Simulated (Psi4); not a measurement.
**UPBE0/def2-SVP (core potential) run of SbClF (SMILES [F][Sb][Cl])**

What is the vertical doublet–quartet gap of SbClF at UPBE0/def2-SVP (core potential)? 

The results are computed with Psi4 1.11.

4 further runs of the same task are left out: 3 that didn't finish, 1 set aside as unsound or not needed.

**1. The structure to begin with**

SbClF has 3 atoms, charge 0, and is taken as a doublet. SMILES: `[F][Sb][Cl]`. The coordinates come from a PBE0-D4/def2-TZVP relaxation.

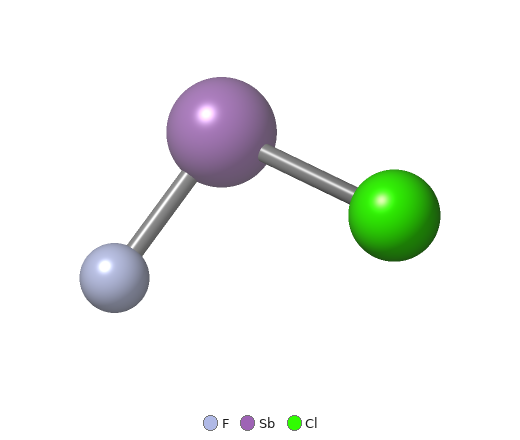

The structure, seen from a chosen angle (fluorine light blue, antimony purple, chlorine green).

**2. Energy and forces at UPBE0/def2-SVP (core potential)**

input.dat

```
memory 1600 MB

molecule geom {
  0 2
  F
  Sb 1 r2
  Cl 2 r3 1 a3

  r2 = 1.910506
  r3 = 2.329328
  a3 = 96.65839
  units angstrom
  symmetry c1
}

set basis def2-SVP
set reference uks
set puream true
set e_convergence 1e-09
set d_convergence 1e-08
set scf_type pk
set dft_radial_points 99
set dft_spherical_points 590
set maxiter 200

e_tot, wfn = gradient("pbe0", return_wfn=True)
oeprop(wfn, "QUADRUPOLE", "MULLIKEN_CHARGES", "MAYER_INDICES", title="PBE0")
```

On the command line:

```bash
$ psi4 -n 1 input.dat output.dat
```

output.dat, cut to the lines that bear on the results:

```text
[...]
    !!!  WARNING: ECP capability is in beta. Please check occupations closely.  !!!
[...]
  Running in c1 symmetry.
[...]
  Nuclear repulsion =  171.629098740331699
[...]
  Multiplicity = 2
[...]
  Nalpha       = 25
  Nbeta        = 24
[...]
    Number of basis functions: 58
[...]
   @UKS iter   1:  -799.77848596618276   -1.85616e+00   8.22220e-03 ADIIS/DIIS
[...]
   @UKS iter  13:  -799.86686792775095   -1.36424e-12   4.40010e-09 DIIS
[...]
   @S^2 Observed:                7.531845791E-01
[...]
    Orbital Energies [Eh]
    ---------------------
    Alpha Occupied:
       1A   -101.676976     2A    -24.741671     3A     -9.528472
       4A     -7.267347     5A     -7.261701     6A     -7.260958
       7A     -5.822483     8A     -4.043559     9A     -4.039904
      10A     -4.037971    11A     -1.388636    12A     -1.381214
      13A     -1.377917    14A     -1.376098    15A     -1.374789
      16A     -1.144774    17A     -0.839758    18A     -0.591233
      19A     -0.439927    20A     -0.426795    21A     -0.421589
      22A     -0.353976    23A     -0.353779    24A     -0.336720
      25A     -0.225558
    Alpha Virtual:
[...]
  @UKS Final Energy:  -799.86686792775095
   => Energetics <=
    Nuclear Repulsion Energy =            171.6290987403316990
    One-Electron Energy =               -1536.9617076545978307
    Two-Electron Energy =                 609.3861942337842947
    DFT Exchange-Correlation Energy =     -43.9204532472692151
    Empirical Dispersion Energy =           0.0000000000000000
    VV10 Nonlocal Energy =                  0.0000000000000000
    Total Energy =                       -799.8668679277509455
[...]
  -Total Gradient:
     Atom            X                  Y                   Z
    ------   -----------------  -----------------  -----------------
       1        0.000918966331    -0.014444890897    -0.000000000021
       2        0.009769280929     0.012559709118     0.000000000043
       3       -0.010588018433     0.001913807516    -0.000000000022
[...]
 Multipole Moments:
 ------------------------------------------------------------------------------------
     Multipole            Electronic (a.u.)      Nuclear  (a.u.)        Total (a.u.)
 ------------------------------------------------------------------------------------
 L = 1.  Multiply by 2.5417464519 to convert [e a0] to [Debye]
 Dipole X            :        -32.3035949           31.4857049           -0.8178900
 Dipole Y            :        -10.4315410            9.5979392           -0.8336018
 Dipole Z            :          0.0000000            0.0000000            0.0000000
 Magnitude           :                                                    1.1678339
 L = 2.  Multiply by 1.3450342976 to convert [e a0^2] to [Debye ang]
 Quadrupole XX       :       -264.0918922          232.4502375          -31.6416546
 Quadrupole XY       :         69.1002750          -67.8934845            1.2067905
[...]
  Mulliken Charges: (a.u.)
   Center  Symbol    Alpha    Beta     Spin     Total
       1     F     4.73311  4.69347  0.03964 -0.42658
       2    SB    11.59894 10.68561  0.91332  0.71545
       3    CL     8.66795  8.62092  0.04704 -0.28887
   Total alpha = 25.00000, Total beta = 24.00000, Total charge =  0.00000
  Mayer Bond Indices:
  Total Bond Index:
  Irrep: 1 Size: 3 x 3
[...]
```

Run time: 32 s. Hardware: 1 thread of Intel Xeon at 2.50GHz (Skylake/Cascade Lake), shared host; peak memory 0.45 GiB.

**3. The quartet: the energy at UPBE0/def2-SVP (core potential)**

job.json

```json
{
 "schema_name": "qcschema_input",
 "schema_version": 1,
 "molecule": {
  "schema_name": "qcschema_molecule",
  "schema_version": 2,
  "symbols": ["F", "Sb", "Cl"],
  "geometry": [-1.66050235, 2.32776464, -0.6568688, -1.13553643, -1.24400671, -0.69390743, 2.77544076, -1.20602321, 1.32564288],
  "molecular_charge": 0,
  "molecular_multiplicity": 4,
  "fix_symmetry": "c1"
 },
 "driver": "energy",
 "model": {
  "method": "pbe0",
  "basis": "def2-SVP"
 },
 "keywords": {
  "reference": "uks",
  "puream": true,
  "e_convergence": 1e-09,
  "d_convergence": 1e-08,
  "scf_type": "pk",
  "dft_radial_points": 99,
  "dft_spherical_points": 590,
  "maxiter": 200,
  "scf_properties": ["MAYER_INDICES", "MULLIKEN_CHARGES", "QUADRUPOLE"]
 }
}
```

On the command line:

```bash
$ psi4 --qcschema job.json -n 1 --memory 1600MB
```

stdout, cut to the lines that bear on the results:

```text
[...]
    !!!  WARNING: ECP capability is in beta. Please check occupations closely.  !!!
[...]
  Running in c1 symmetry.
[...]
  Nuclear repulsion =  171.629092775516796
[...]
  Multiplicity = 4
[...]
  Nalpha       = 26
  Nbeta        = 23
[...]
    Number of basis functions: 58
[...]
   @UKS iter   1:  -799.49775272756176   -1.59466e+00   9.59234e-03 ADIIS/DIIS
[...]
   @UKS iter  18:  -799.67337376088392   -4.66116e-12   8.44548e-09 DIIS
[...]
   @S^2 Observed:                3.755831678E+00
[...]
  @UKS Final Energy:  -799.67337376088392
   => Energetics <=
    Nuclear Repulsion Energy =            171.6290927755167957
    One-Electron Energy =               -1536.1131253894568545
    Two-Electron Energy =                 608.7161627695498964
    DFT Exchange-Correlation Energy =     -43.9055039164936929
    Empirical Dispersion Energy =           0.0000000000000000
    VV10 Nonlocal Energy =                  0.0000000000000000
    Total Energy =                       -799.6733737608839192
[...]
 Multipole Moments:
 ------------------------------------------------------------------------------------
     Multipole            Electronic (a.u.)      Nuclear  (a.u.)        Total (a.u.)
 ------------------------------------------------------------------------------------
 L = 1.  Multiply by 2.5417464519 to convert [e a0] to [Debye]
 Dipole X            :        -30.0275826           30.0452312            0.0176486
 Dipole Y            :        -14.1735191           13.4444810           -0.7290382
 Dipole Z            :          0.0000001           -0.0000000            0.0000001
 Magnitude           :                                                    0.7292517
 L = 2.  Multiply by 1.3450342976 to convert [e a0^2] to [Debye ang]
 Quadrupole XX       :       -279.3054447          247.3620040          -31.9434406
 Quadrupole XY       :         53.4307614          -50.9084661            2.5222953
[...]
  Mulliken Charges: (a.u.)
   Center  Symbol    Alpha    Beta     Spin     Total
       1     F     4.78305  4.56888  0.21417 -0.35193
       2    SB    12.39175 10.16615  2.22560  0.44210
       3    CL     8.82520  8.26497  0.56023 -0.09017
   Total alpha = 26.00000, Total beta = 23.00000, Total charge = -0.00000
  Mayer Bond Indices:
  Total Bond Index:
  Irrep: 1 Size: 3 x 3
[...]
```

The result, in JSON:

```text
{
 "driver": "energy",
 "model": {
  "method": "pbe0",
  "basis": "def2-SVP"
 },
 "success": true,
 "return_result": -799.6733737608839,
 "properties": {
  "calcinfo_nbasis": 58,
  "calcinfo_nmo": 58,
  "calcinfo_nalpha": 26,
  "calcinfo_nbeta": 23,
  "calcinfo_natom": 3,
  "nuclear_repulsion_energy": 171.6290927755168,
  "return_energy": -799.6733737608839,
  "scf_one_electron_energy": -1536.1131253894569,
  "scf_two_electron_energy": 608.7161627695499,
  "scf_xc_energy": -43.90550391649369,
  "scf_dipole_moment": [0.01764862285757829, -0.7290381501830705, 1.287632024383949e-07],
  "scf_total_energy": -799.6733737608839,
  "scf_iterations": 18
 }
}
```

It took 29 s on 1 thread of Intel Xeon at 2.50GHz (Skylake/Cascade Lake), shared host; peak memory 0.45 GiB.

**4. What came out**

At UPBE0/def2-SVP (core potential):

| quantity | value |
| --- | --- |
| doublet: total energy | -799.86687 Eh |
| doublet: dipole moment | 2.97 D |
| doublet: HOMO energy (highest over α and β) | -6.14 eV |
| doublet: LUMO energy (lowest over α and β) | -3.05 eV |
| doublet: ⟨S²⟩ | 0.753 |
| doublet: largest force on an atom | 0.818 eV/Å |
| quartet: total energy | -799.67337 Eh |
| quartet: dipole moment | 1.85 D |
| quartet: HOMO energy (highest over α and β) | -3.99 eV |
| quartet: ⟨S²⟩ | 3.756 |
| vertical energy of the quartet above the doublet | 5.265 eV |

**Reading.** At this shape the quartet lies 5.27 eV (121 kcal/mol) above the doublet. The largest force (doublet) is 0.82 eV/Å: the shape isn't a stationary point for this species at this level. Mulliken charges (doublet) run from -0.43 on F1 to +0.72 on Sb2. Mulliken charges (quartet) run from -0.35 on F1 to +0.44 on Sb2.
